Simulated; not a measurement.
## Single-point calculation, with input and output: CClGeN

- system: CClGeN
- method: SVWN5/def2-SVP, RKS

The geometry was optimised with r2SCAN/def2-SVP.

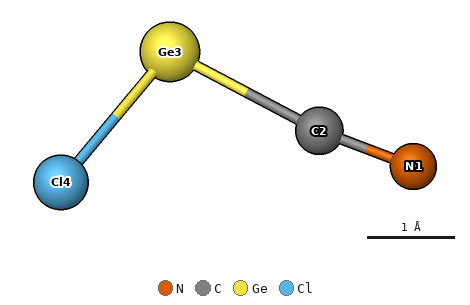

**Figure 1.** The structure as given in the input (ball-and-stick view, seen at a tilt; atoms are numbered from 1 in the order of the input). Sticks mark near contacts.

**Input file**
```yaml
basis:
  gaussian:
    orbitals: def2-SVP
crystal:
  periodic: [false, false, false]
  atoms:
    - {symbol: N, position_ang: [1.143759, -1.257586, 1.582972]}
    - {symbol: C, position_ang: [0.686334, -0.680118, 0.674995]}
    - {symbol: Ge, position_ang: [-0.137313, 0.054362, -0.978351]}
    - {symbol: Cl, position_ang: [0.079021, 2.152741, -0.407716]}
hamiltonian:
  xc: {name: SVWN5}
```

Machine: 1 thread of Arm Neoverse V1, 24 GiB of memory available, shared host.

Command:
```bash
dft run input.yaml --threads 1 --pin off --max-ram 3480MiB --events-out events.jsonl --progress --plain --runs-dir runs
```

**The program's output**
```
Functional definition: SVWN5
  name "SVWN5"
  exchange = slater_x
  correlation = vwn5_c
876 factors; their error is unknown
mean field evaluation 1: about -71402.1351 eV, gradient 4.8e1 eV
mean field evaluation 2: about -71299.7813 eV, gradient 1.6e2 eV
mean field evaluation 4: about -71406.8361 eV, gradient 1.9e1 eV
mean field evaluation 8: about -71407.6246 eV, gradient 1.5e-1 eV
mean field evaluation 16: about -71407.5622 eV, gradient 6.3e-5 eV
mean field -71407.56222512 eV, -2624.1795099891 hartree, gradient 6.3e-5 eV, S^2 0.000000; 0 other end points of the search recorded, 0 dependent functions left out
reference -71407.56224826 eV, -2624.1795108393 hartree; 31, 31 occupied and 47, 47 virtual orbitals, 876 factors
Total energy: -71407.56224826 eV, -2624.1795108393 hartree
```

**Results in brief**

- outcome: converged
- total energy: −2624.179511 hartree
- basis functions: 78
- SCF solution under orbital rotations: stable
- wall time: 0.91 s
- peak memory: 0.1 GiB
